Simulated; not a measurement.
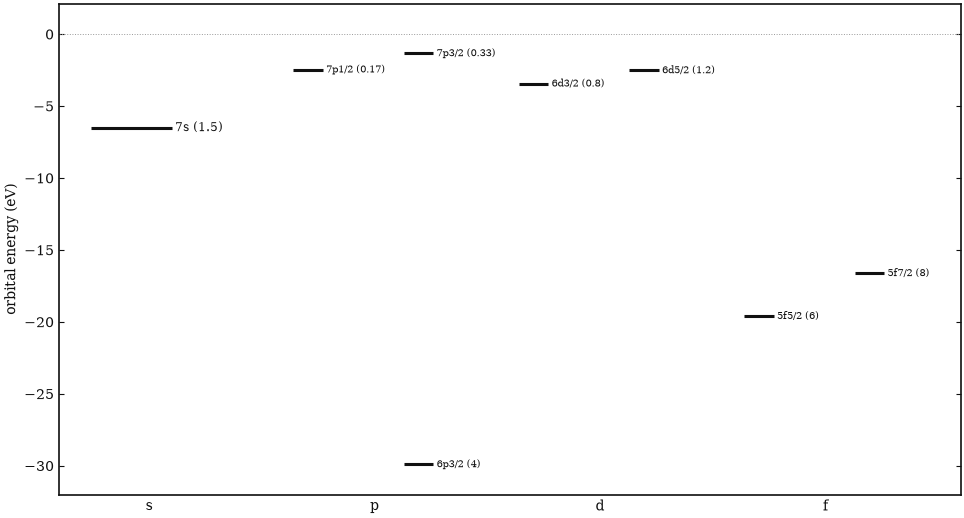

Figure 1. The outer levels are drawn by angular momentum (occupations in brackets, the lower j at the left of each column). The highest occupied level is 7p3/2 at −1.34 eV. The highest 7 occupied levels, from the top down, are 7p3/2 (−1.34 eV), 7p1/2 (−2.47 eV), 6d5/2 (−2.53 eV), 6d3/2 (−3.45 eV), 7s (−6.50 eV), 5f7/2 (−16.6 eV), 5f5/2 (−19.6 eV). Spin-orbit splittings: 7p 1.13 eV, 6d 0.925 eV, 5f 2.98 eV.

Rf: atomic calculation

- system: atomic rutherfordium (Rf) in the configuration [Rn] 5f14 6d2 7s1.5 7p0.5 (open shells shared over both j by 2j + 1).
- method: Dirac Kohn-Sham, PBEsol, spin-unpolarised, spherical densities, point nucleus (the in-house radial solver)

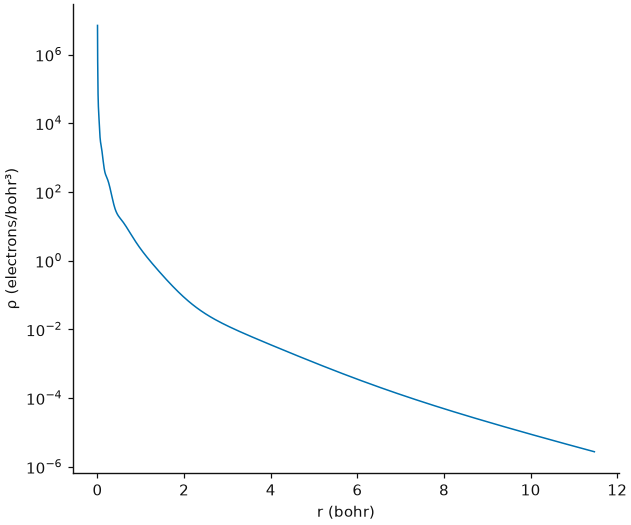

Figure 2. The electron density ρ(r) on a logarithmic scale. The density falls from 7.0×10⁶ electrons/bohr³ at the inner end (r = 0.00048 bohr) to 0.001 at r = 5.07 bohr, a common measure of the size of an atom or ion. The highest occupied orbital, 7p3/2 (⟨r⟩ = 5.59 bohr, −1.34 eV), is also the most diffuse and sets the fall-off far out: over the last part drawn ln ρ falls by 0.81 per bohr, against 2√(−2ε) = 0.63 for the pure exponential. The steps in the slope mark the shells; the radial density has its minima at 0.015, 0.061, 0.17 and 0.49 bohr.

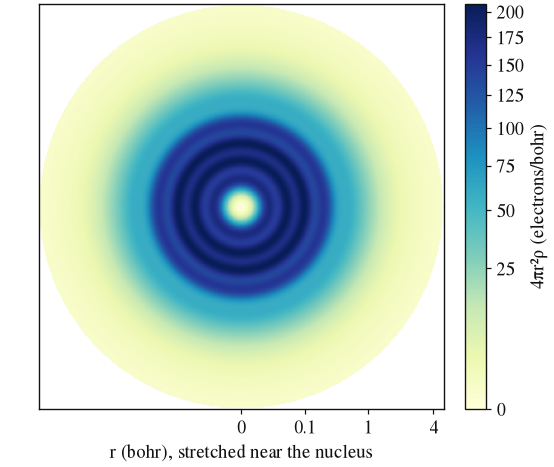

Figure 3. The radial density 4πr²ρ as a disc about the nucleus, with the radius drawn as r to the power 0.3. There are 5 maxima, at r = 0.00674, 0.0347, 0.0990, 0.239 and 0.540 bohr, parted by minima at 0.0150, 0.0613, 0.173 and 0.491 bohr, inside which lie 2.2, 10.7, 30.4 and 64.1 electrons. The outermost maximum rises little above the minimum before it. The configuration has 7 principal shells, so not every shell has a maximum of its own.

These pictures come from the run below.

### The input
```
Z 104
configuration [Rn] 5f14 6d2 7s1.5 7p0.5
relativity Dirac
functional pbe_sol,pbe_sol
spin unpolarised
j_filling average
nucleus point
c 137.035999084
```

Energies in input and log are in hartree, lengths in bohr.

### Log
```
1s1/2   1   2.0000       -5796.72989352
2s1/2   1   2.0000       -1137.23218952
2p1/2   1   2.0000       -1099.72806455
2p3/2   1   4.0000        -834.88352560
3s1/2   1   2.0000        -297.79840420
3p1/2   1   2.0000        -280.97396705
3p3/2   1   4.0000        -218.00836451
3d3/2   1   4.0000        -193.14453649
3d5/2   1   6.0000        -181.48396493
4s1/2   1   2.0000         -81.14224859
4p1/2   1   2.0000         -73.34638910
4p3/2   1   4.0000         -55.95051980
4d3/2   1   4.0000         -44.14570342
4d5/2   1   6.0000         -41.14610898
4f5/2   1   6.0000         -25.58953006
4f7/2   1   8.0000         -24.73715084
5s1/2   1   2.0000         -19.24280464
5p1/2   1   2.0000         -15.96472759
5p3/2   1   4.0000         -11.29243946
5d3/2   1   4.0000          -6.62388444
5d5/2   1   6.0000          -5.94415147
5f5/2   1   6.0000          -0.72073399
5f7/2   1   8.0000          -0.61113911
6s1/2   1   2.0000          -2.86559687
6p1/2   1   2.0000          -1.85288841
6p3/2   1   4.0000          -1.09931122
6d3/2   1   0.8000          -0.12687676
6d5/2   1   1.2000          -0.09288276
7s1/2   1   1.5000          -0.23874325
7p1/2   1   0.1667          -0.09094180
7p3/2   1   0.3333          -0.04934699
Etot -38769.88579087306
Ekin 52021.54268492891
Encl -104346.18453116379
Eh 14152.545408071292
Exc -597.78935270947
err 1.0536531081043909e-08
it 15
```

### Results in brief

- outcome: converged
- total energy: −38769.8858 hartree
- kinetic energy: 52021.5427 hartree
- electron–nucleus energy: −104346.1845 hartree
- Hartree energy: 14152.5454 hartree
- exchange–correlation energy: −597.789353 hartree
- radius at density 0.001 e/bohr³: 5.07 bohr
- SCF iterations: 15
- hardware: 1 CPU thread, shared host

Time and hardware: the run behind this took 0.27 s (wall time) on one thread (processor not recorded).
